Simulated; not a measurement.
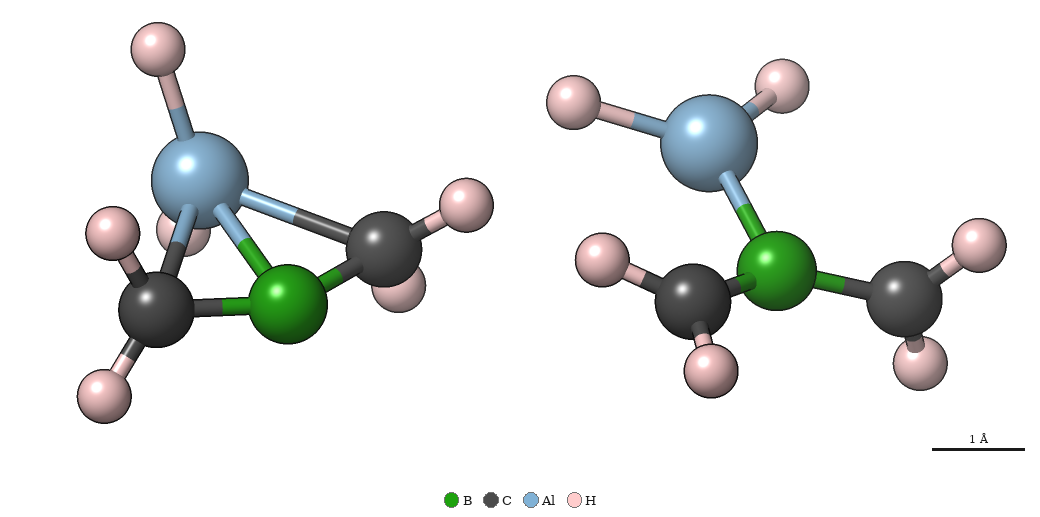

Two geometries of C$_{2}$H$_{6}$AlB, drawn at one scale. One is the start of a relaxation, the other its converged end. A ball-and-stick model, seen from a free direction.

Method: RKS PBE-D4/def2-SVP. (force threshold 0.03 eV/Å; at most 250 steps)

Q: Which one is relaxed?

A: The left one is the relaxed one. The largest move after the best rigid fit is that of an H atom, 1.78 Å. Largest moves by element: H 1.78 Å, B 0.65 Å, C 0.55 Å, Al 0.47 Å. Among the contacts that change: Al–C 2.825 → 2.230 Å, Al–C 2.740 → 2.232 Å, Al–B 1.982 → 2.186 Å, B–C 1.336 → 1.451 Å. Bond angles that change, for instance: C–B–Al 109.8° → 72.5°, C–B–Al 108.0° → 72.5°, B–Al–H 123.8° → 117.0°. Among other motions, torsion angles change about Al–B by about 80°. After 28 accepted moves (33 points after the start) the energy has fallen by 232.9 kJ/mol. The largest force component goes from 5.9 to 0.013 eV/Å. The line search rejected the trial steps at points 9, 13, 20, 29, 31 of the run, counted from 0. The run took 58 s on 2 threads of Arm Neoverse V1 (shared host).
